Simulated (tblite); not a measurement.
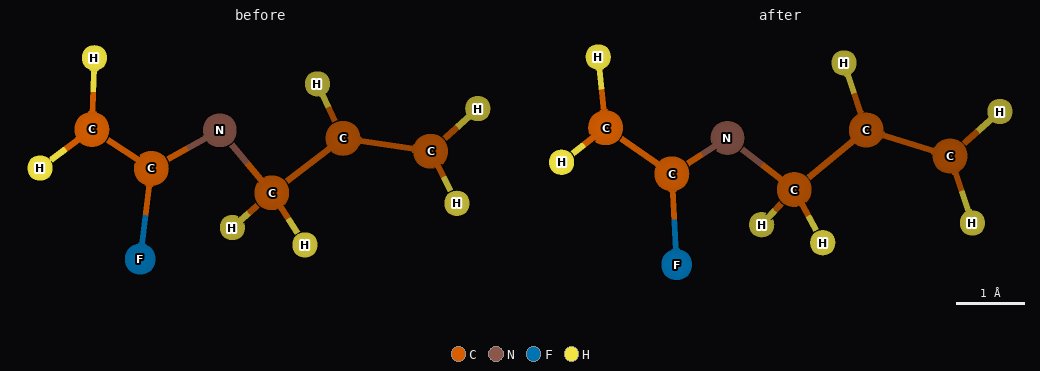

The structure of C5H7FN (multiplicity 2) before (left) and after (right) a relaxation, at one scale.

The picture is a ball-and-stick view, seen at a tilt.

Theory: GFN2-xTB geometry optimisation, gas phase (tblite 0.8.0). 

Question: Summarise the run.

Answer: Over 78 geometry steps the energy falls by 0.220 eV. An H atom moves most after the best rigid fit: 0.66 Å. By element the largest moves are H 0.66 Å, F 0.51 Å, N 0.25 Å, C 0.21 Å. Near-neighbour distances that change, for instance: C–N 1.341 → 1.285 Å, C–C 1.332 → 1.372 Å, C–N 1.452 → 1.418 Å, C–H 1.102 → 1.080 Å. Among the angles between lasting bonds that change: C–N–C 114.1° → 121.8°, N–C–H 113.9° → 107.7°, C–C–N 106.8° → 110.8°. Among other motions, groups turn about C–C by about 30°, C–N by about 20°. Cost: 0.37 s on 1 thread of Arm Neoverse V1, with other jobs on the host.
